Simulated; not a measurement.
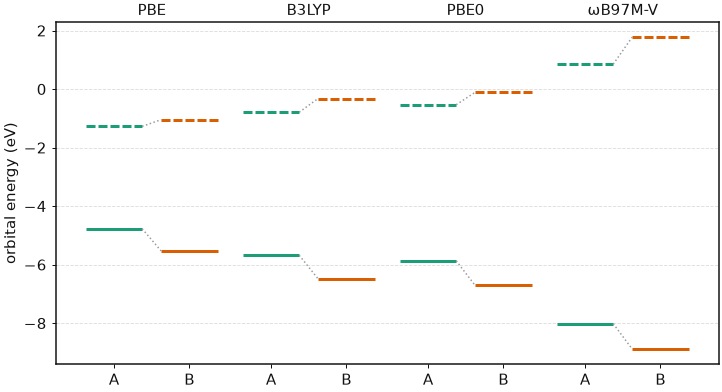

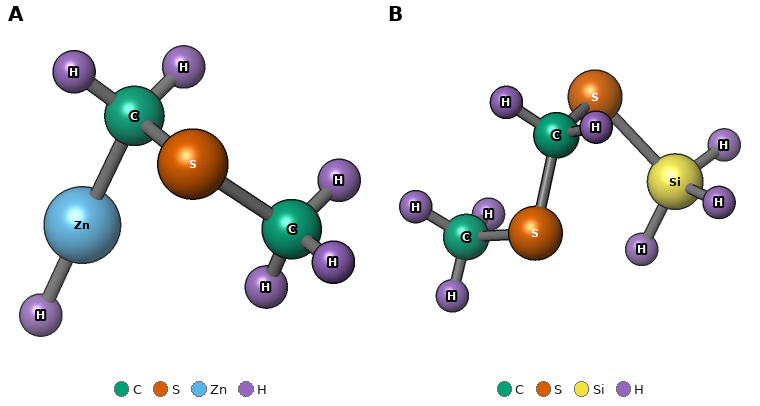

One change: A, C₂H₆SZn (SMILES CS[CH2][ZnH]), becomes B, C₂H₈S₂Si (SMILES CSCS[SiH3]). ZnH on C is replaced by SiH₃S (bound through S). HOMO (solid) and LUMO (dashed) computed in def2-TZVPP at PBE0-D4/def2-TZVP geometries, both minima by their frequencies, gas phase. Empty levels above zero depend strongly on the basis.

### What does the change do to HOMO and LUMO?

PBE: the HOMO falls by 0.75 eV, the LUMO rises by 0.23 eV, and the separation goes from 3.50 to 4.48 eV. B3LYP: the HOMO falls by 0.80 eV, the LUMO rises by 0.47 eV, and the separation goes from 4.89 to 6.16 eV. PBE0: the HOMO falls by 0.84 eV, the LUMO rises by 0.42 eV, and the separation goes from 5.33 to 6.60 eV. ωB97M-V: the HOMO falls by 0.86 eV, the LUMO rises by 0.92 eV, and the separation goes from 8.87 to 10.65 eV.

### Do the functionals agree on the effect?

They agree on the direction for both levels; the HOMO shift lies between −0.86 and −0.75 eV and the LUMO shift between 0.23 and 0.92 eV, while the separations themselves differ by up to 6.2 eV between functionals.

Note: one conformer of each flexible molecule.
